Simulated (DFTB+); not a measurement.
**Geometry relaxation of C$_{2}$H$_{5}$AlO**

- system: C$_{2}$H$_{5}$AlO
- method: GFN2-xTB, R-SCC, dispersion built in (DFTB+ 25.1)

The geometry comes from this level: GFN2-xTB.

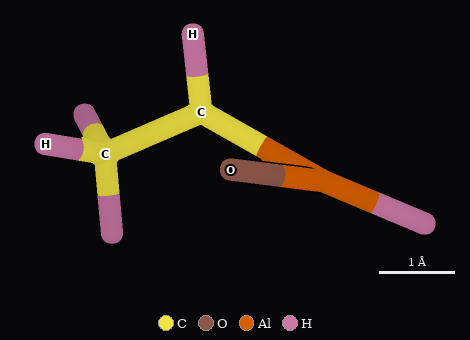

*The structure as given in the input (stick view, seen at a tilt). Sticks mark near contacts.*

Bond lengths as drawn: Al–C 1.91 Å, Al–H 1.51 Å, Al–O 1.65 Å, C–C 1.51 Å and C–H 1.09 Å.

**Input (dftb_in.hsd)**
```
# GFN2-XTB geometry optimisation
Geometry = GenFormat {
  <<< "mol.gen"
}

Driver = GeometryOptimisation {
  Optimiser = Rational {}
  MaxSteps = 200
  Convergence {
    GradElem = 0.001
  }
  AppendGeometries = Yes
}

Hamiltonian = xTB {
  Method = "GFN2-xTB"
  SCCTolerance = 1e-08
}

Analysis {
  PrintForces = Yes
}

Options {
  WriteResultsTag = Yes
}

ParserOptions {
  ParserVersion = 14
}
```

**File mol.gen**
```
9 C
C O Al H
   1  1      0.133830      0.647210     -1.059970
   2  1     -0.029720     -0.537210     -0.137660
   3  2      1.032240     -0.412530      1.081350
   4  3     -0.488700     -0.524880      1.719030
   5  4      1.142300      0.682250     -1.469830
   6  4     -0.055260      1.579930     -0.530910
   7  4     -0.570820      0.558710     -1.884730
   8  4      0.233120     -1.466620     -0.647690
   9  4     -1.396980     -0.526860      2.930400
```

Hardware: 1 thread of Intel Xeon (Sapphire Rapids), 32 GiB of memory available, shared host.

Command:
```bash
dftb+ > output.log
```

**Output**
```
|  DFTB+ development version (commit: a23bfb2)

Reading input file 'dftb_in.hsd'
Parser version: 14

--------------------------------------------------------------------------------

Processed input in HSD format written to 'dftb_pin.hsd'

Starting initialization...
--------------------------------------------------------------------------------
OpenMP threads:              1
Chosen random seed:          288910630
Current stacksize:           unlimited
Mode:                        Geometry optimisation relaxation
Self consistent charges:     Yes
SCC-tolerance:                 0.100000E-07
Max. scc iterations:                    100
Shell resolved Hubbard:      Yes
Spin polarisation:           No
Nr. of up electrons:            11.000000
Nr. of down electrons:          11.000000
Periodic boundaries:         No
Electronic solver:           Relatively robust
Mixer:                       Broyden mixer
Mixing parameter:                  0.200000
Nr. of chrg. vec. in memory:            100
Max. SCC-cycles:                        100
Max. nr. of geometry steps:             200
tblite library version:      0.3.0
-> parametrization:          GFN2-xTB
-> repulsion:                Yes
-> dispersion:               Yes
-> halogen bonding:          No
-> electrostatics:           Yes
   -> isotropic:             Yes
   -> anisotropic:           Yes
   -> third-order:           Yes
Electronic temperature:              0.950045E-03 H      0.258520E-01 eV
Initial charges:             Set automatically (system chrg:   0.000E+00)
Included shells:             C:  s, p
                             O:  s, p
                            Al:  s, p, d
                             H:  s
Extra options:
                             Mulliken analysis
                             Force calculation
Force type                   original

--------------------------------------------------------------------------------

***  Geometry step: 0

 iSCC Total electronic   Diff electronic      SCC error
    1   -0.11801117E+02    0.00000000E+00    0.30552221E+01
    2   -0.11958099E+02   -0.11801117E+02    0.31817574E+01
    3   -0.12040787E+02   -0.15698151E+00    0.25868948E+01
    4   -0.12007013E+02   -0.82688248E-01    0.92734949E+00
    5   -0.11983945E+02    0.33773714E-01    0.64985524E+00
    6   -0.12040697E+02    0.23067741E-01    0.18911307E+00
    7   -0.12044532E+02   -0.56752127E-01    0.73153570E-01
    8   -0.12044907E+02   -0.38344060E-02    0.35818730E-01
    9   -0.12044746E+02   -0.37535409E-03    0.23481370E-01
   10   -0.12044914E+02    0.16086947E-03    0.23183178E-01
   11   -0.12045068E+02   -0.16744733E-03    0.11347243E-01
   12   -0.12045114E+02   -0.15454156E-03    0.37557428E-02
   13   -0.12045129E+02   -0.45378496E-04    0.23578128E-02
   14   -0.12045122E+02   -0.15031110E-04    0.14329554E-02
   15   -0.12045123E+02    0.62899301E-05    0.54997195E-03
   16   -0.12045125E+02   -0.56600411E-06    0.11516044E-03
   17   -0.12045125E+02   -0.16228292E-05    0.34256787E-04
   18   -0.12045125E+02   -0.80212782E-07    0.21369457E-04
   19   -0.12045124E+02    0.12129692E-06    0.37443668E-05
   20   -0.12045124E+02    0.14174120E-06    0.10874499E-05
   21   -0.12045125E+02   -0.36661413E-07    0.75161237E-06
   22   -0.12045125E+02   -0.12069311E-07    0.27022011E-06
   23   -0.12045125E+02   -0.56119678E-08    0.10622736E-06
   24   -0.12045125E+02    0.30274911E-08    0.79556308E-07
   25   -0.12045125E+02   -0.15097967E-09    0.19382251E-07
   26   -0.12045125E+02   -0.27234393E-09    0.44203619E-08

Total Energy:                      -11.9243153064 H         -324.4771 eV
Extrapolated to 0K:                -11.9243153064 H         -324.4771 eV
Total Mermin free energy:          -11.9243153064 H         -324.4771 eV
Force related energy:              -11.9243153064 H         -324.4771 eV

total energy  -1.1924315E+01 H       energy change -1.1924315E+01 H
gradient norm  5.9879895E-04 H/a0    max. gradient  2.6483340E-04 H/a0
step length    0.0000000E+00 a0      max. step      0.0000000E+00 a0

Geometry converged

--------------------------------------------------------------------------------
--------------------------------------------------------------------------------
SCC                                    +       0.01 ( 83.6%)       0.04 ( 92.1%)
--------------------------------------------------------------------------------
Missing                                +       0.00 ( 16.4%)       0.00 (  7.9%)
Total                                  =       0.01 (100.0%)       0.04 (100.0%)
--------------------------------------------------------------------------------
```

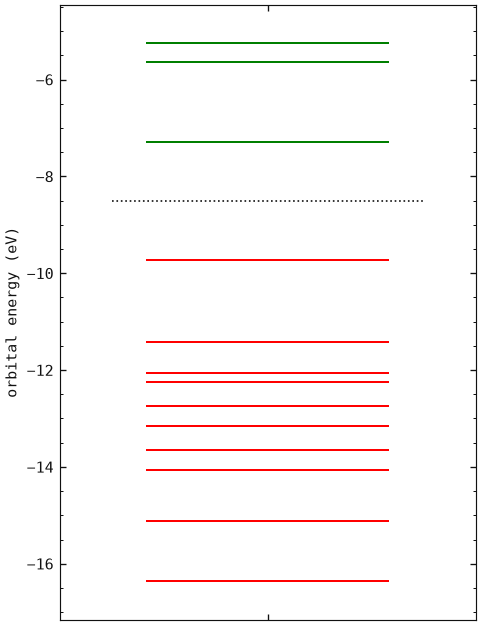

*Orbital energies near the frontier; the dotted line parts filled from empty levels, and levels within 0.02 eV of each other stand side by side.*

Highest filled −9.73 eV, lowest empty −7.28 eV, 2.45 eV apart.

**Summary**

- outcome: converged
- Mermin free energy: −11.924315 hartree
- basis functions: 26
- largest force: 0.017 eV/Å
- HOMO: −9.73 eV
- LUMO: −7.28 eV
- dipole moment: 2.28 D
- peak memory: 0.072 GiB

**Notes**

Settings chosen away from the usual ones: gtol.

Run time: the DFTB+ run behind this (9 atoms in its input) needed 0.08 s of wall time on one thread of Intel Xeon Platinum 8488C (Sapphire Rapids). The machine was shared with other jobs.
